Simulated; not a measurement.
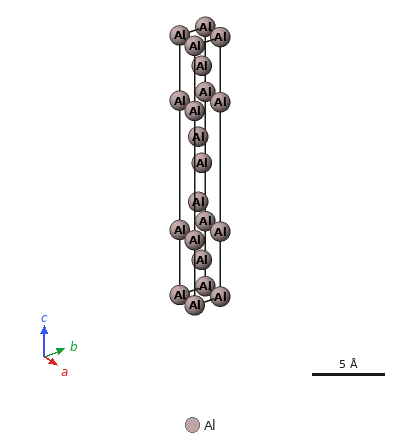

**Figure 1.** The structure (spheres-only view of the cell of the calculation, seen slightly off an axis).

## Single-point calculation, with input and output: Al

Al (P-6m2, 8 atoms in the cell), computed with DFT PBE, scalar-relativistic, plane waves, PAW, no spin polarisation.

The structure was built on a prototype by a generator; it need not be a known phase. It belongs to a series of runs on one base structure; here: stacking ABACBCAB, relaxed, on a denser mesh.

### The input
```yaml
crystal:
  lattice:
    - [2.8562282768, 0.0, 0.0]
    - [-1.4281141384, 2.4735662467, 0.0]
    - [0.0, 0.0, 18.7685041516]
  atoms:
    - { symbol: Al, position: [0.0, 0.0, 0.0] }
    - { symbol: Al, position: [0.3333333333, 0.6666666667, 0.1260728355] }
    - { symbol: Al, position: [0.0, 0.0, 0.2508612748] }
    - { symbol: Al, position: [0.6666666667, 0.3333333333, 0.374544689] }
    - { symbol: Al, position: [0.3333333333, 0.6666666667, 0.5] }
    - { symbol: Al, position: [0.6666666667, 0.3333333333, 0.625455311] }
    - { symbol: Al, position: [0.0, 0.0, 0.7491387252] }
    - { symbol: Al, position: [0.3333333333, 0.6666666667, 0.8739271645] }
basis:
  ecutwfc: 420
kpoints:
  mp_grid: { grid: [30, 30, 6] }
hamiltonian:
  xc: pbe
scf:
  occupations: { method: gaussian, width: 0.1 }
output:
  forces: true
  stress: true
  eigenvalues: true
```

Machine: 1 thread of Intel Xeon @ 2.50GHz (Skylake/Cascade Lake), 189 GiB of memory available, shared host.

Run as:
```bash
dft run input.yaml --threads 1 --pin off --max-ram 2560MiB --backend cpu --events-out ev --progress --plain --runs-dir out
```

### Log
```
Engine: dft, x86_64-unknown-linux-gnu
Pseudopotentials: kind: paw
Pseudopotential: Al, paw, valence charge 3, recommended cutoff 420 eV (normal), Al.paw
Functional definition: PBE
  parameter kappa = 0.804
  parameter beta = 0.06672455060314922
  exchange = pbe_x(kappa = kappa, mu = beta*pi^2/3)
  correlation = pbe_c(beta = beta)
Crystal: 8 atoms, lattice volume = 132.601 Å³
Basis set: ecut = 420 eV, 2619 PW (Γ), exchange–correlation on 40×40×256 points (8 copies of the dense FFT grid, shifted against one another)
Bands: 20, of which v1, the nominal top of the filled ones, is band 12 counted from 1 (11 counted from 0)
Symmetry: 12 space group operations
Space group: P-6m2 (ITA 187), of the structure as read, at distance tolerance 5.1e-5 Å
k-points: 364 of 5400 (time reversal used)
Non-local potential: Al, projectors of the file, l = 0: 2, l = 1: 2, l = 2: 1
PAW form: soft (Blöchl's): semilocal exchange-correlation on the pseudo side does not see the compensation charge
PAW one-centre angular grid: Al, 110 points (default); XC on 64 Gauss nodes
Initial density: superposition of atomic densities (neutral atoms: chi_scale 0, normalization atom), corrected by the library's trained network
Initial wavefunctions: pseudopotential atomic-orbital guess
Functional: x = pbe(κ = 0.804, μ = 0.2195149727645171), c = pbe(β = 0.06672455060314922)
SCF iter   1: F=—  HF=-4299.925549 eV  |F-HF|=—  |Δ(HF+E_count)|=         —  Δρ=1.35e-3  dr2=4.68e-2  ethr=1.77e-3  ⟨swp⟩=6.7  Hψ=43211  notcnv=0  defer=25
preconditioner: auto → Kerker (q_TF=auto, 2.052 Å⁻¹)  [metal: Δε(μ)=0.005 eV  Ē_g=7.329 eV  σ=0.100 eV  W_gap=0.03  n_scr=12 (ndim 8)  ℏωp=15.8 eV  f_vac=0.000  D(μ)=3.24/eV (n_scr^D=12)]
SCF iter   2: F=—  HF=-4299.924746 eV  |F-HF|=—  |Δ(HF+E_count)|=   8.04e-4  Δρ=7.81e-4  dr2=1.07e-2  ethr=1.95e-4  ⟨swp⟩=1.0  Hψ=10192  notcnv=0  defer=27
SCF iter   3: F=—  HF=-4299.924382 eV  |F-HF|=—  |Δ(HF+E_count)|=   3.63e-4  Δρ=1.29e-4  dr2=2.65e-5  ethr=4.47e-5  ⟨swp⟩=1.0  Hψ=6480  notcnv=0  defer=27
SCF iter   4: F=—  HF=-4299.924451 eV  |F-HF|=—  |Δ(HF+E_count)|=   6.88e-5  Δρ=1.67e-5  dr2=6.78e-7  ethr=1.11e-7  ⟨swp⟩=2.5  Hψ=10782  notcnv=0  defer=27
iter 5 did not close the SCF: its close was put off for the readings that it lacked (scf_convergence_deferred on its scf_iter line)
SCF iter   5: F=-4299.924451 eV  HF=-4299.924451 eV  |F-HF|=6.95e-8  |Δ(HF+E_count)|=   1.19e-7  Δρ=3.37e-6  dr2=8.26e-8  ethr=2.83e-9  ⟨swp⟩=1.3  Hψ=7311  notcnv=0  defer=27
SCF iter   6: F=-4299.924451 eV  HF=-4299.924451 eV  |F-HF|=9.80e-10  |Δ(HF+E_count)|=   4.43e-9  Δρ=5.52e-7  dr2=1.29e-9  ethr=3.44e-10  ⟨swp⟩=6.0  Hψ=28786  notcnv=0
SCF 1 converged in 6 iterations: F = -4299.924451 eV  dr2 = 1.29e-9
  greatest PAW one-centre occupation: 0.455 electrons in one spin orbital (limit 2), on the Al atom at site 0 (counted from 0), in its partial waves of l = 0
SCF converged after 6 iterations
Free energy (F): -4299.924451 eV
Harris-Foulkes:  -4299.924451 eV  (|F-HF|=9.80e-10)
Internal energy: -4299.908268 eV  (E = F + TS)
E sigma→0 (E₀):  -4299.916359 eV
Entropy (-TS):   -0.016183 eV (-2.023 meV/atom)
Fermi energy:    7.882349 eV
--- Per-component energies (eV) ---
  E_band       = 83.787241
  E_kinetic    = 181.457185
  E_local      = 78.393755  (includes V_loc(G=0)·N_el)
  E_nonlocal   = 82.787984
  E_hartree    = 0.858140
  E_xc         = -317.621562
  E_vxc        = -231.326620  (∫ρ·V_xc dr)
  E_paw        = -3738.636752  (= ΣΔE_a)
  E_vpaw       = -29.241312  (= ΣTr[D̂ρ^β])
  E_aug_tail   = -0.000018  (compensation charges beyond the density's cutoff)
  E_ewald      = -587.147001
  E_smearing   = -0.016183  (= −TS)
  E_closure    = 0.000000  (closes the sum)
  Σ components = -4299.924451   (vs F -4299.924451, Δ=0.00e0)
--- Forces (eV/Å), atoms counted from 1 ---
  atom   1  Al     0.00000000    -0.00000000     0.00000000
  atom   2  Al     0.00000000     0.00000000    -0.01009016
  atom   3  Al    -0.00000000     0.00000000     0.00038678
  atom   4  Al     0.00000000    -0.00000000     0.00740879
  atom   5  Al     0.00000000    -0.00000000     0.00000000
  atom   6  Al     0.00000000    -0.00000000    -0.00740879
  atom   7  Al    -0.00000000     0.00000000    -0.00038678
  atom   8  Al     0.00000000     0.00000000     0.01009016
  max |Σ_I F_I| component: 1.85e-17 eV/Å
--- Stress (GPa, compression-positive) ---
       -0.081727      -0.000000       0.000000
       -0.000000      -0.081727       0.000000
        0.000000       0.000000       0.222284
  P = ⅓ Tr σ = 0.0196 GPa (0.196 kbar)
--- Band table (eV; the first three rows and the last of 364) ---
  k-point 0: bands = ["-3.2024", "-2.8110", "-2.7510", "-1.5314", "-1.5278", "0.5091", "0.5540", "3.2977", "3.4485", "6.9342", "6.9708", "11.2100", "11.2108", "16.0031", "16.0202", "18.6202", "18.6202", "18.6868", "18.6868", "18.9384"]
  k-point 1: bands = ["-3.1909", "-2.9120", "-2.6268", "-1.7949", "-1.2417", "0.1325", "0.9523", "2.8420", "3.9248", "6.3069", "7.6172", "10.4573", "11.9794", "15.1877", "16.8359", "18.6276", "18.6276", "18.6924", "18.6924", "18.8748"]
  k-point 2: bands = ["-3.1566", "-3.0146", "-2.4543", "-2.0374", "-0.9314", "-0.2439", "1.3935", "2.3396", "4.4888", "5.6811", "8.3002", "9.7208", "12.7632", "14.3695", "17.6516", "18.6471", "18.6471", "18.7055", "18.7055", "18.8052"]
  k-point 363: bands = ["4.6584", "4.6776", "4.6946", "4.7067", "4.7239", "4.8263", "5.2894", "5.3387", "5.3921", "5.4812", "5.6449", "5.6719", "6.6092", "6.9158", "7.0180", "7.5107", "7.5765", "7.7652", "9.1060", "9.2822"]
```

### Results in brief

- outcome: converged
- space group (tolerance 0.01 Å): P-6m2 (187)
- electrons treated: 24
- free energy: −4299.9245 eV
- Fermi energy: 7.882 eV
- gap on the k-point mesh: none (metallic)
- pressure: 0.02 GPa
- largest force (length of the vector): 0.010 eV/Å
- wall time: 2.7 min
- peak memory: 1 GiB
